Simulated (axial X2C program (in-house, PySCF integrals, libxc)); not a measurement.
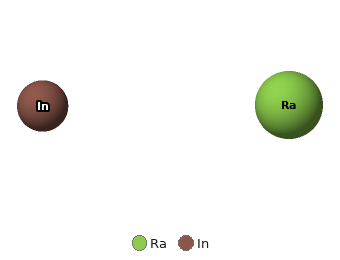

Figure 1. The molecule at the reference distance of 3.720 Å.

## Relativistic diatomic calculation, with input and output: RaIn

- system: RaIn, single determinant with Ω = 1/2.
- method: PBE0, two-component X2C with atomic mean-field Coulomb and Gaunt terms, Ra dyall-v2z, In dyall-v2z (cores contracted) (axial X2C program (in-house, PySCF integrals, libxc))

### Key numbers

- outcome: converged
- bond length rₑ: 3.693 Å
- ωₑ: 69.69 cm⁻¹
- energy at the minimum: −30877.51928 hartree
- depth below the fragments: 0.73 eV
- hardware: 1 CPU thread, shared host
- wall time: 30 s

### Input file
```
{"zs": [88, 49], "q": 0, "bas": ["dyall-v2z", "dyall-v2z"], "levels": ["PBE0", "HF", "r2SCAN", "PBE"], "cc": false, "r0": 3.43, "npts": 10, "nst": 2, "ntry": 6}
```

The line is the task of a batch: nuclear charges, charge, bases, the levels to run, a first guess of the distance and further settings. This report covers PBE0 with spin-orbit coupling. The log is that of the reference distance 3.72 Å, started from orbitals converged before.

The run was one of a batch that the task file lists, launched with:
```bash
python <driver script> task.json out
```

### The program's output
```
two-component X2C + atomic mean field  PBE0
basis functions 217  fitting functions 1208  grid points 5809
iter        total energy     max residual
   1     -30877.519263189     4.63e-06
   2     -30877.519263198     5.37e-06
   3     -30877.519263202     2.69e-06
   4     -30877.519263206     2.16e-06
   5     -30877.519263210     1.24e-06
   6     -30877.519263211     9.16e-07
converged
one-electron -43296.66641375  Coulomb 12443.80359890  exact exchange -149.89046275  xc functional -458.85960626  nuclear repulsion 613.39035846  atomic mean-field constant -29.29673781
```

### The points of the curve

```csv
R (Å),E (hartree),"dipole (D; origin at the first atom, positive when the second is positive)",highest filled (eV),lowest empty (eV)
3.236,−30877.510727,−2.66,−3.69,−2.22
3.385,−30877.515968,−2.89,−3.64,−2.11
3.497,−30877.518086,−3.02,−3.57,−2.05
3.608,−30877.519079,−3.12,−3.51,−1.99
3.720,−30877.519263,−3.19,−3.45,−1.94
3.850,−30877.518753,−3.23,−3.40,−1.89
3.980,−30877.517760,−3.22,−3.36,−1.87
4.148,−30877.516086,−3.16,−3.33,−1.89
4.352,−30877.513873,−2.98,−3.32,−1.89
4.650,−30877.510859,−2.60,−3.32,−1.87
```

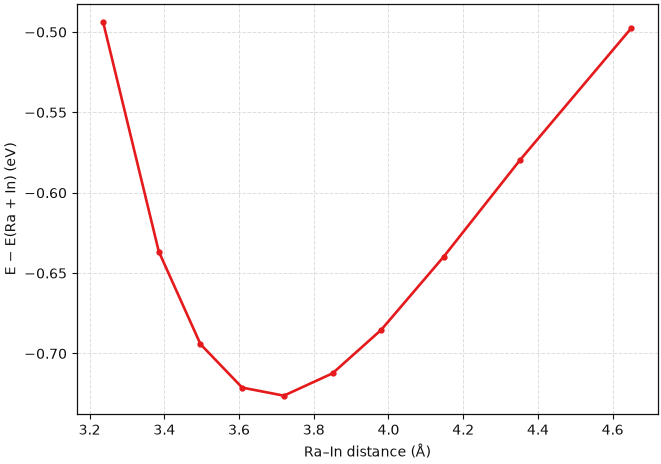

Figure 2. Energy at 10 bond lengths, for one set of occupations held fixed; the line joins the points. A polynomial of degree 6 through 9 points gives rₑ = 3.693 Å, ωₑ = 69.69 cm⁻¹, ωₑxₑ = 0.28 cm⁻¹ and Bₑ = 0.01622 cm⁻¹. The minimum lies 0.73 eV below Ra + In, each computed as one determinant at the same level.

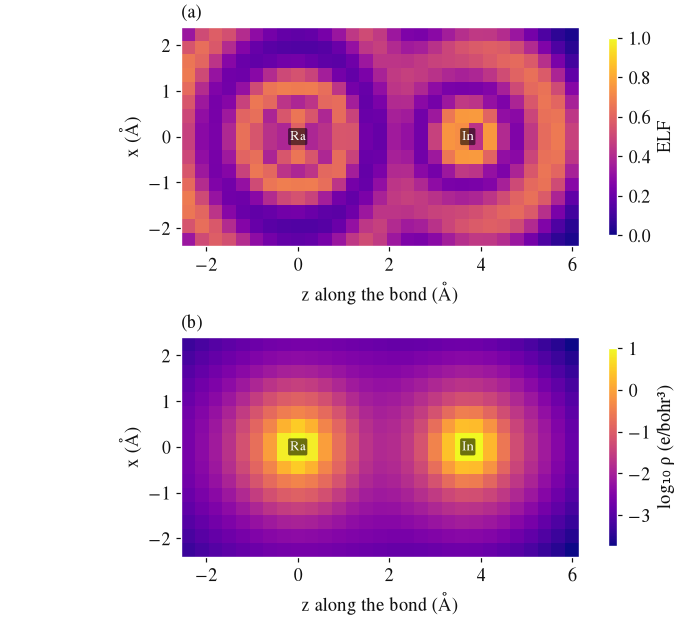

Figure 3. (a) electron localisation function; (b) electron density on a logarithmic scale, in a plane that holds the axis, at 3.72 Å, on points 0.3 Å apart (one half computed, the other mirrored); the structure near the nuclei is finer than these points.

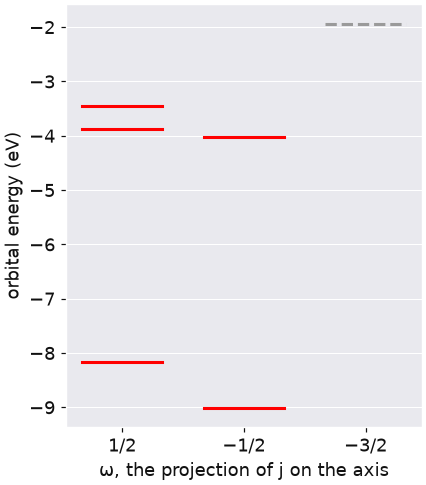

Figure 4. Orbital energies near the frontier at 3.72 Å, filled (solid) and empty (dashed). The highest filled spinor (1/2; 78 % In p, 12 % Ra d) lies at −3.45 eV, the lowest empty one (−3/2; 74 % In p, 16 % Ra d) at −1.94 eV.
